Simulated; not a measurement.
**WGe2As4 monolayer in a perpendicular field**

Aim: how the WGe2As4 monolayer screens a field along its normal, and what the field does to its bands. A positive field points along +c.

Main program and level: unnamed code; plane-wave DFT, PBEsol-D3(BJ), built-in PAW, in the first sound run; inputs show where later runs differ.

**1. The structure**

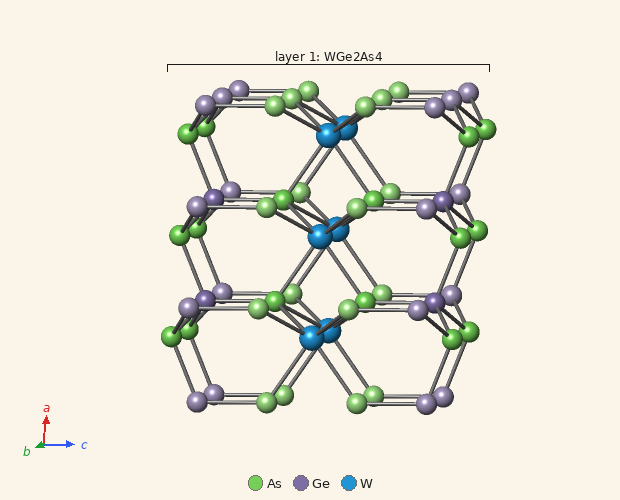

The cell as given, from the side, with the c axis across the page (arsenic green, germanium purple, tungsten blue). 2×1×1 cells are drawn. Some periodic images of atoms are drawn too.

The cell holds 7 atoms: 4 As, 2 Ge and 1 W. Cell: a = 3.730 Å, b = 3.730 Å, c = 49.778 Å, α = 90.0°, β = 90.0°, γ = 120.0°. Vacuum lies along c.

**2. Relaxation**

The starting cell is a guess, so the in-plane lattice and the atoms are relaxed first, with the slab cut off from its images along the normal.

input.yaml

```yaml
crystal:
  lattice:
    - [3.73, 0.0, 0.0]
    - [-1.865, 3.2302747561, 0.0]
    - [0.0, 0.0, 49.7784718071]
  atoms:
    - { symbol: As, position: [0.0, 0.0, 0.4057979136] }
    - { symbol: Ge, position: [0.3333333333, 0.6666666667, 0.4231346983] }
    - { symbol: As, position: [0.3333333333, 0.6666666667, 0.4697411913] }
    - { symbol: W, position: [0.0, 0.0, 0.5] }
    - { symbol: As, position: [0.3333333333, 0.6666666667, 0.5302588087] }
    - { symbol: Ge, position: [0.3333333333, 0.6666666667, 0.5768653017] }
    - { symbol: As, position: [0.0, 0.0, 0.5942020864] }
  periodic: [true, true, false]
kpoints:
  mp_grid: { grid: [12, 12, 1] }
hamiltonian:
  xc: pbesol
  dispersion: d3bj
scf:
  occupations: { method: fermi_dirac, width: 0.05 }
  convergence: { dr2_threshold: 1.0e-09 }
relax:
  f_tol: 0.004
  max_steps: 90
  cell: {}
output:
  write_potential: true
  write_density: true
  volumetric_format: npy
```

On the command line:

```
$ dft run input.yaml --threads 4 --pin off --max-ram 12288MiB --backend cpu --events-out ev --progress --plain --runs-dir out
```

Numbers of over 12 decimals in the logs are rounded to 6 here.

Log:

```text
Warning: relax.cell: scf.convergence.dr2_threshold = 1e-9 eV is looser than the 1.8640561457e-10 eV advised for a relaxation that steers and ends on the stress (1e-10 eV for each atom of the cell: 7, times the square of relax.cell.stress_2d_tol = 0.05 N/m over 19.4 Å (the atoms' height at the walk's start and 5 Å past either face), 2.580e-2 GPa, over a crystal's default 0.05). What an SCF threshold leaves in a stress goes as its square root, and in the free energy as the threshold itself, and one threshold admits the most on a small cell: [figures from the program's tests cut] Set scf.convergence.dr2_threshold to 1.8640561457e-10 eV or tighter. [rest of the remark cut]
Engine: dft, x86_64-unknown-linux-gnu
Pseudopotentials: kind: paw
Pseudopotential: As, paw, valence charge 15, recommended cutoff 420 eV (normal), As.paw
Pseudopotential: Ge, paw, valence charge 14, recommended cutoff 420 eV (normal), Ge.paw
Pseudopotential: W, paw, valence charge 14, recommended cutoff 420 eV (normal), W.paw
Functional definition: PBEsol
  exchange = pbesol_x
  correlation = pbesol_c
Crystal: 7 atoms, lattice volume = 599.777 Å³
Basis set: ecut = 420 eV, 11771 PW (Γ), exchange–correlation on 50×50×720 points (8 copies of the dense FFT grid, shifted against one another)
Bands: 62, of which v1, the nominal top of the filled ones, is band 51 counted from 1 (50 counted from 0)
Symmetry: 12 space group operations
Space group: P-6m2 (ITA 187), of the structure as read, at distance tolerance 8.4e-5 Å
k-points: 19 of 144 (time reversal used)
Non-local potential: As, projectors of the file, l = 0: 2, l = 1: 2, l = 2: 3, l = 3: 1
Non-local potential: Ge, projectors of the file, l = 0: 2, l = 1: 2, l = 2: 3, l = 3: 1
Non-local potential: W, projectors of the file, l = 0: 3, l = 1: 2, l = 2: 2, l = 3: 1
PAW form: soft (Blöchl's): semilocal exchange-correlation on the pseudo side does not see the compensation charge
PAW frozen core: As, regenerated for the run's functional, and the local potential with it (the file was generated under x = pbe(κ = 0.804, μ = 0.219515), c = pbe(β = 0.066725))
PAW frozen core: Ge, regenerated for the run's functional, and the local potential with it (the file was generated under x = pbe(κ = 0.804, μ = 0.219515), c = pbe(β = 0.066725))
PAW frozen core: W, regenerated for the run's functional, and the local potential with it (the file was generated under x = pbe(κ = 0.804, μ = 0.219515), c = pbe(β = 0.066725))
PAW one-centre angular grid: As, 590 points (default); XC on 64 Gauss nodes
PAW one-centre angular grid: Ge, 590 points (default); XC on 64 Gauss nodes
PAW one-centre angular grid: W, 590 points (default); XC on 64 Gauss nodes
Initial density: superposition of atomic densities (neutral atoms: chi_scale 0, normalization atom), corrected by the library's trained network
Initial wavefunctions: pseudopotential atomic-orbital guess
Functional: x = pbesol(κ = 0.804, μ = 0.123457), c = pbesol(β = 0.046)
SCF iter   1: F=—  HF=-38016.512291 eV  |F-HF|=—  |Δ(HF+E_count)|=         —  Δρ=3.75e-3  dr2=9.15e-1  ethr=1.77e-3  ⟨swp⟩=11.7  Hψ=6214  notcnv=0  defer=15
preconditioner: auto → LDOS  [insulator: Δε(μ)=0.371 eV  Ē_g=8.797 eV  σ=0.050 eV  W_gap=0.95  n_scr=86 (ndim 8)  ℏωp=8.8 eV  f_vac=0.738  D(μ)=0.05/eV (n_scr^D=2)  ε∞_Penn≈2.0  β→1.0]
SCF iter   2: F=—  HF=-38017.573386 eV  |F-HF|=—  |Δ(HF+E_count)|=    1.06e0  Δρ=1.56e-2  dr2=2.33e1  ethr=8.97e-4  ⟨swp⟩=6.1  Hψ=2878  notcnv=0  defer=62  recentre
SCF iter   3: F=—  HF=-38016.441122 eV  |F-HF|=—  |Δ(HF+E_count)|=    1.13e0  Δρ=1.88e-3  dr2=2.67e-1  ethr=8.97e-4  ⟨swp⟩=5.4  Hψ=2055  notcnv=0  defer=68
SCF iter   4: F=—  HF=-38016.414898 eV  |F-HF|=—  |Δ(HF+E_count)|=   2.62e-2  Δρ=7.99e-4  dr2=2.30e-2  ethr=2.62e-4  ⟨swp⟩=3.9  Hψ=1869  notcnv=0  defer=69
SCF iter   5: F=—  HF=-38016.411981 eV  |F-HF|=—  |Δ(HF+E_count)|=   2.92e-3  Δρ=2.05e-4  dr2=1.73e-3  ethr=2.26e-5  ⟨swp⟩=2.6  Hψ=1593  notcnv=0  defer=69
SCF iter   6: F=—  HF=-38016.411816 eV  |F-HF|=—  |Δ(HF+E_count)|=   1.66e-4  Δρ=1.43e-4  dr2=4.76e-4  ethr=1.70e-6  ⟨swp⟩=3.0  Hψ=1932  notcnv=0  defer=69
SCF iter   7: F=—  HF=-38016.411784 eV  |F-HF|=—  |Δ(HF+E_count)|=   3.21e-5  Δρ=5.26e-5  dr2=1.34e-4  ethr=4.66e-7  ⟨swp⟩=2.8  Hψ=1561  notcnv=0  defer=69
SCF iter   8: F=—  HF=-38016.411767 eV  |F-HF|=—  |Δ(HF+E_count)|=   1.69e-5  Δρ=2.77e-5  dr2=3.03e-5  ethr=1.32e-7  ⟨swp⟩=2.9  Hψ=1477  notcnv=0  defer=69
SCF iter   9: F=—  HF=-38016.411769 eV  |F-HF|=—  |Δ(HF+E_count)|=   2.55e-6  Δρ=6.38e-6  dr2=6.66e-7  ethr=2.97e-8  ⟨swp⟩=3.1  Hψ=2214  notcnv=0  defer=69
SCF iter  10: F=—  HF=-38016.411800 eV  |F-HF|=—  |Δ(HF+E_count)|=   3.04e-5  Δρ=2.02e-6  dr2=2.14e-8  ethr=6.52e-10  ⟨swp⟩=3.2  Hψ=2473  notcnv=0  defer=69
SCF iter  11: F=—  HF=-38016.411800 eV  |F-HF|=—  |Δ(HF+E_count)|=   4.58e-8  Δρ=5.82e-7  dr2=1.94e-9  ethr=2.10e-11  ⟨swp⟩=3.8  Hψ=2730  notcnv=0  defer=69
SCF iter  12: F=-38016.411800 eV  HF=-38016.411800 eV  |F-HF|=2.79e-9  |Δ(HF+E_count)|=  9.02e-10  Δρ=1.87e-7  dr2=1.69e-10  ethr=1.00e-12  ⟨swp⟩=11.6  Hψ=8493  notcnv=0
SCF 1 converged in 12 iterations: F = -38016.411800 eV  dr2 = 1.69e-10
  greatest PAW one-centre occupation: 1.000 electrons in one spin orbital (limit 2), on the W atom at site 3 (counted from 0), in its partial waves of l = 0
relax step   1: F+E_penalty+E_count = -38016.41179975 eV  Δ(F+E_penalty+E_count) = +0.000e0 eV  max|allowed force component| = 2.504e0 eV/Å  Δτ_max = 0.0000 Å  P = -4.372 N/m  Ω = 599.777 Å³  fix = [c, alpha, beta]  reactions: c -0.000 N/m  (12 SCF iters, accepted)
Crystal: 7 atoms, lattice volume = 574.380 Å³
Basis set: ecut = 420 eV, 11003 PW (Γ), exchange–correlation on 50×50×720 points (8 copies of the dense FFT grid, shifted against one another)
Initial density: handed on by an earlier stage of this run
Initial wavefunctions: those handed on with the density
iter 1 solved again at ethr=5.33e-4 eV; its pass at ethr=3.10e-3 eV (dr2=5.44e-1 eV) is discarded
SCF iter   1: F=—  HF=-38017.416264 eV  |F-HF|=—  |Δ(HF+E_count)|=         —  Δρ=7.51e-3  dr2=5.46e-1  ethr=5.33e-4  ⟨swp⟩=3.2  Hψ=7756  notcnv=0
preconditioner: auto → LDOS  [insulator: Δε(μ)=0.156 eV  Ē_g=8.861 eV  σ=0.050 eV  W_gap=0.58  n_scr=74 (ndim 8)  ℏωp=9.0 eV  f_vac=0.730  D(μ)=0.84/eV (n_scr^D=8)  ε∞_Penn≈2.0  β→1.0]
SCF iter   2: F=—  HF=-38017.520777 eV  |F-HF|=—  |Δ(HF+E_count)|=   1.05e-1  Δρ=6.99e-3  dr2=1.35e0  ethr=5.33e-4  ⟨swp⟩=6.1  Hψ=3490  notcnv=0  defer=20  recentre
[...]
SCF iter  13: F=-38017.576415 eV  HF=-38017.576415 eV  |F-HF|=3.35e-10  |Δ(HF+E_count)|=  2.91e-11  Δρ=1.01e-7  dr2=1.51e-10  ethr=1.00e-12  ⟨swp⟩=8.1  Hψ=6644  notcnv=0
SCF 3 converged in 13 iterations: F = -38017.576415 eV  dr2 = 1.51e-10
relax step   3: F+E_penalty+E_count = -38017.57641500 eV  Δ(F+E_penalty+E_count) = -3.135e-1 eV  max|allowed force component| = 2.455e-1 eV/Å  Δτ_max = 0.1954 Å  P = -1.092 N/m  Ω = 555.022 Å³  energy of the carried Pulay correction = +2.139e-3 eV  fix = [c, alpha, beta]  reactions: c -0.000 N/m  (13 SCF iters, accepted)
[...]
relax step   4: F+E_penalty+E_count = -38017.58259935 eV  Δ(F+E_penalty+E_count) = -6.184e-3 eV  max|allowed force component| = 5.391e-2 eV/Å  Δτ_max = 0.0239 Å  P = -0.389 N/m  Ω = 554.780 Å³  energy of the carried Pulay correction = +2.151e-3 eV  fix = [c, alpha, beta]  reactions: c -0.000 N/m  (10 SCF iters, accepted)
[...]
relax step   5: F+E_penalty+E_count = -38017.58306115 eV  Δ(F+E_penalty+E_count) = -4.618e-4 eV  max|allowed force component| = 7.443e-3 eV/Å  Δτ_max = 0.0034 Å  P = +0.002 N/m  Ω = 553.739 Å³  energy of the carried Pulay correction = +2.203e-3 eV  fix = [c, alpha, beta]  reactions: c +0.000 N/m  (8 SCF iters, accepted)
[...]
relax step   6: F+E_penalty+E_count = -38017.58306521 eV  Δ(F+E_penalty+E_count) = -4.058e-6 eV  max|allowed force component| = 8.013e-4 eV/Å  Δτ_max = 0.0004 Å  P = -0.001 N/m  Ω = 553.761 Å³  energy of the carried Pulay correction = +2.202e-3 eV  fix = [c, alpha, beta]  reactions: c -0.000 N/m  (6 SCF iters, accepted)
Basis set: ecut = 420 eV, 10613 PW (Γ), exchange–correlation on 48×48×720 points (8 copies of the dense FFT grid, shifted against one another)
Initial wavefunctions: pseudopotential atomic-orbital guess (no wavefunctions were taken with the density)
iter 1 solved again at ethr=7.46e-7 eV; its pass at ethr=3.10e-3 eV (dr2=7.61e-4 eV) is discarded
SCF iter   1: F=—  HF=-38017.581162 eV  |F-HF|=—  |Δ(HF+E_count)|=         —  Δρ=3.82e-5  dr2=1.42e-6  ethr=7.46e-7  ⟨swp⟩=6.4  Hψ=10662  notcnv=0
eigensolver tolerance schedule: the retry pair's looser diagonalisation over-reported the residual by 534.55 of it (diagonalisation noise at 0.15 of the residual, at the tolerance the schedule requests for it); recorded, not acted on — ethr = c·dr2/N_el stays at c = 1.0e-1
preconditioner: auto → Resta (q_TF=auto, 2.058 Å⁻¹)  ε∞=2.1  [insulator: Δε(μ)=0.653 eV  Ē_g=8.819 eV  σ=0.050 eV  W_gap=1.00  n_scr=62 (ndim 8)  ℏωp=9.2 eV  f_vac=0.724  D(μ)=0.01/eV (n_scr^D=0)  ε∞_Penn≈2.1  vacuum switching on, ρ_ref=5.6e-3 e/Å³]
SCF iter   2: F=—  HF=-38017.581141 eV  |F-HF|=—  |Δ(HF+E_count)|=   2.05e-5  Δρ=2.47e-5  dr2=1.08e-6  ethr=1.39e-9  ⟨swp⟩=4.3  Hψ=3428  notcnv=0
SCF iter   3: F=—  HF=-38017.581141 eV  |F-HF|=—  |Δ(HF+E_count)|=   2.58e-7  Δρ=9.85e-6  dr2=1.07e-6  ethr=1.06e-9  ⟨swp⟩=2.6  Hψ=2206  notcnv=0
SCF iter   4: F=—  HF=-38017.581141 eV  |F-HF|=—  |Δ(HF+E_count)|=   7.41e-8  Δρ=6.78e-6  dr2=2.16e-6  ethr=1.05e-9  ⟨swp⟩=3.0  Hψ=1764  notcnv=0
SCF iter   5: F=—  HF=-38017.581141 eV  |F-HF|=—  |Δ(HF+E_count)|=   1.49e-7  Δρ=3.28e-6  dr2=2.81e-7  ethr=1.05e-9  ⟨swp⟩=2.1  Hψ=1409  notcnv=0
SCF iter   6: F=—  HF=-38017.581141 eV  |F-HF|=—  |Δ(HF+E_count)|=   3.37e-8  Δρ=9.80e-7  dr2=2.20e-8  ethr=2.76e-10  ⟨swp⟩=2.2  Hψ=1606  notcnv=0
SCF iter   7: F=-38017.581141 eV  HF=-38017.581141 eV  |F-HF|=2.47e-10  |Δ(HF+E_count)|=   2.55e-9  Δρ=2.36e-7  dr2=2.21e-10  ethr=1.00e-12  ⟨swp⟩=14.2  Hψ=10651  notcnv=0
SCF 7 converged in 7 iterations: F = -38017.581141 eV  dr2 = 2.21e-10
relax step   7: F+E_penalty+E_count = -38017.58114111 eV  Δ(F+E_penalty+E_count) = +1.924e-3 eV  max|allowed force component| = 8.456e-4 eV/Å  Δτ_max = 0.0000 Å  P = -0.009 N/m  Ω = 553.761 Å³  fix = [c, alpha, beta]  reactions: c -0.000 N/m  stress off target by 8.59e-3 N/m on what of the cell is left free  SCF on the basis re-selected at this cell (its energy is not comparable with the rows above)  (7 SCF iters)
basis re-selected at this cell: Δ(F+E_penalty+E_count) = +1.924e-3 eV, ΔP = -0.007 N/m vs the last step (what re-selecting the basis moved, of the pressure what is left beyond the Pulay correction that the steps carried, after the strain that the cell walked since its last selection, with what the two solves' SCF thresholds leave and, on support functions, any second-order correction that the steps lacked; it is no measure of the basis error at this ecutwfc). The dense FFT grid was sized anew with the basis: this SCF ran on 24×24×360 points, the steps before it on 25×25×360, so part of this shift can come from that change (see relax.cell in the input reference). [rest of the remark cut]
SCF converged after 7 iterations
Free energy (F): -38017.581141 eV
Harris-Foulkes:  -38017.581141 eV  (|F-HF|=2.47e-10)
Internal energy: -38017.581036 eV  (E = F + TS)
E sigma→0 (E₀):  -38017.581088 eV
Entropy (-TS):   -0.000105 eV (-0.015 meV/atom)
Fermi energy:    -4.607830 eV
--- Per-component energies (eV) ---
  E_band       = -2957.547666
  E_kinetic    = 1090.607655
  E_local      = -721572.477726  (includes V_loc(G=0)·N_el)
  E_nonlocal   = -1826.032022
  E_hartree    = 359934.910552
  E_xc         = -731.158461
  E_vxc        = -686.733676  (∫ρ·V_xc dr)
  E_paw        = -19568.448182  (= ΣΔE_a)
  E_vpaw       = 167.270129  (= ΣTr[D̂ρ^β])
  E_aug_tail   = 0.000579  (compensation charges beyond the density's cutoff)
  E_ewald      = 344651.338054
  E_disp       = -2.244864  (pairwise vdW)
  E_core_change = 5.923379  (= ΣΔE_core)
  E_smearing   = -0.000105  (= −TS)
  E_closure    = 0.000000  (closes the sum)
  Σ components = -38017.581141   (vs F -38017.581141, Δ=0.00e0)
--- Forces (eV/Å), atoms counted from 1 ---
  atom   1  As     0.00000000    -0.00000000    -0.00078771
  atom   2  Ge    -0.00000000    -0.00000000     0.00084558
  atom   3  As    -0.00000000    -0.00000000    -0.00041123
  atom   4  W      0.00000000    -0.00000000    -0.00000000
  atom   5  As    -0.00000000    -0.00000000     0.00041123
  atom   6  Ge    -0.00000000    -0.00000000    -0.00084558
  atom   7  As     0.00000000    -0.00000000     0.00078771
  max |Σ_I F_I| component: 1.49e-16 eV/Å
--- 2D stress c σ (N/m, compression-positive) ---
       -0.008591       0.000000       0.000000
        0.000000      -0.008591      -0.000000
        0.000000      -0.000000      -0.000000
  P = ½ c Tr σ = -0.0086 N/m
--- Band table (eV; the first three rows and the last of 19) ---
  k-point 0: bands = [... 47 lower, -4.9653, -4.9653, -4.9283, -4.9283, -2.4391, -2.4380, -1.8493, -1.8493, ... 7 higher]
  k-point 1: bands = [... 47 lower, -5.6406, -5.1856, -5.1411, -5.0523, -2.3477, -2.2898, -1.6841, -1.6698, ... 7 higher]
  k-point 2: bands = [... 47 lower, -5.8675, -5.6663, -5.6110, -5.2250, -2.8741, -2.7563, -1.9759, -1.7774, ... 7 higher]
  k-point 18: bands = [... 47 lower, -7.6077, -6.7019, -5.9899, -4.9343, -4.2753, -4.0482, -3.1009, -2.9191, ... 7 higher]
  the weakly bound empty levels are not read free of the cell's end (no_gap_told)
--- Relaxed structure (6 steps of the walk, 6 accepted, 1 SCFs on fresh bases) ---
  F+E_penalty+E_count = -38017.58114111 eV   max|allowed force component| = 8.456e-4 eV/Å   (the final SCF, on the basis selected at the relaxed cell)
  cell:  # Å, volume = 553.7608 Å³
    - [3.584058, -8.101423197753012e-18, 0]
    - [-1.792029, 3.103885, 0]
    - [0, 0, 49.7784718071]
  atoms:
    - { symbol: As, position: [1.2386517533737067e-17, -5.1357255561990634e-17, 0.398456] }
    - { symbol: Ge, position: [0.333333, 0.666667, 0.422338] }
    - { symbol: As, position: [0.333333, 0.666667, 0.470566] }
    - { symbol: W, position: [1.0573552618555009e-17, -5.1357255561990634e-17, 0.500000] }
    - { symbol: As, position: [0.333333, 0.666667, 0.529434] }
    - { symbol: Ge, position: [0.333333, 0.666667, 0.577662] }
    - { symbol: As, position: [8.760587703372919e-18, -5.1357255561990634e-17, 0.601544] }
```

Run time: 2.7 min. Hardware: 4 threads of Intel Xeon Platinum 8488C (Sapphire Rapids), shared host; peak memory 1.5 GiB.

Step by step:

| step | energy less that of the first step (eV) | largest force component (eV/Å) | volume (Å³) |
| --- | --- | --- | --- |
| 1 | 0.0000 | 2.5040 | 599.78 |
| 2 | -0.8512 | 2.0302 | 574.38 |
| 3 | -1.1646 | 0.2455 | 555.02 |
| 4 | -1.1708 | 0.0539 | 554.78 |
| 5 | -1.1713 | 0.0074 | 553.74 |
| 6 | -1.1713 | 0.0008 | 553.76 |
| 7* | -1.1693 | 0.0008 | 553.76 |

Relaxation steps marked * repeat the geometry before them on a plane-wave basis chosen anew for their cell, so energy and pressure can jump there.

Forces are held to the 12 operations that the run works with; a distortion that breaks them can't arise in this run.

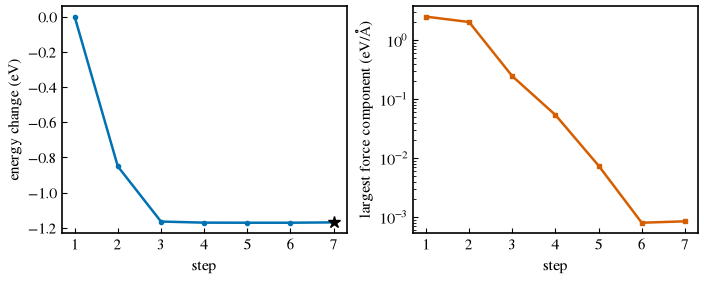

Energy and largest force along the relaxation. Stars mark steps on a basis chosen anew.

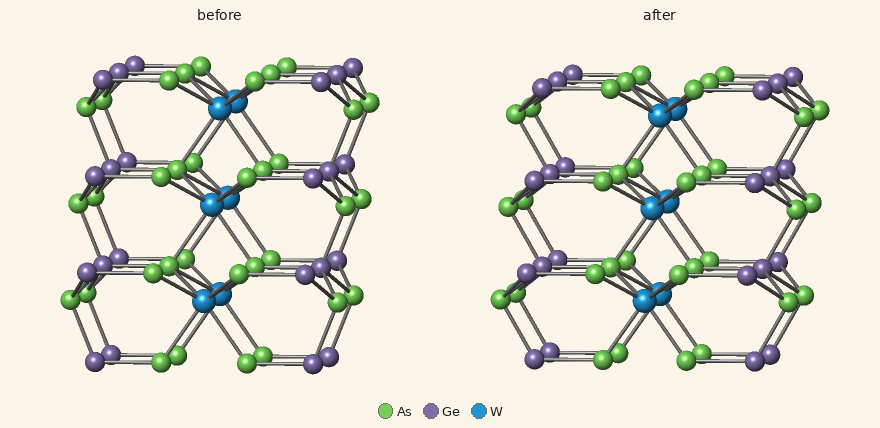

Before and after, at one scale.

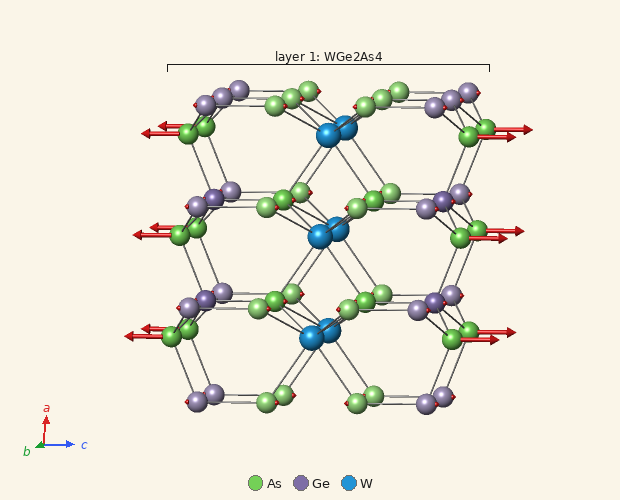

Displacements in the relaxation, exaggerated, measured against the changing cell; the longest in the cell stands for 0.37 Å. 2×1×1 cells are drawn. Some periodic images of atoms are drawn too.

| cell as run | before | after | change |
| --- | --- | --- | --- |
| a (Å) | 3.730 | 3.584 | -3.9 % |
| b (Å) | 3.730 | 3.584 | -3.9 % |

The atoms that moved most (Å, along periodic axes as changes of fractional coordinates times the final cell, across vacuum about the mean position):

| atom | dx | dy | dz | length |
| --- | --- | --- | --- | --- |
| As7 | 0.000 | 0.000 | 0.365 | 0.365 |
| As1 | 0.000 | 0.000 | -0.365 | 0.365 |
| As3 | 0.000 | 0.000 | 0.041 | 0.041 |
| As5 | 0.000 | 0.000 | -0.041 | 0.041 |
| Ge6 | 0.000 | 0.000 | 0.040 | 0.040 |
| Ge2 | 0.000 | 0.000 | -0.040 | 0.040 |

Numbers from this step:

| Property | Result |
| --- | --- |
| energy at zero smearing | -38017.5811 eV |

The lattice constant a goes from 3.730 to 3.584 Å.

(Part 1 of 4 ends here.)

[Logs are printed without paths, hosts, clocks, repeated set-up lines and the standing remarks that a program may print on its own settings, such as how far it seeks lower states.]

[Hosts, paths, dates, database ids (printed as entryN), source tags and the programs' standing remarks are cut or masked in the printed files.]

[Maps of the electrostatic potential energy from the program leave out the sawtooth potential of an applied field or a dipole correction, so their vacuum need not be flat; planar profiles and work functions include it.]
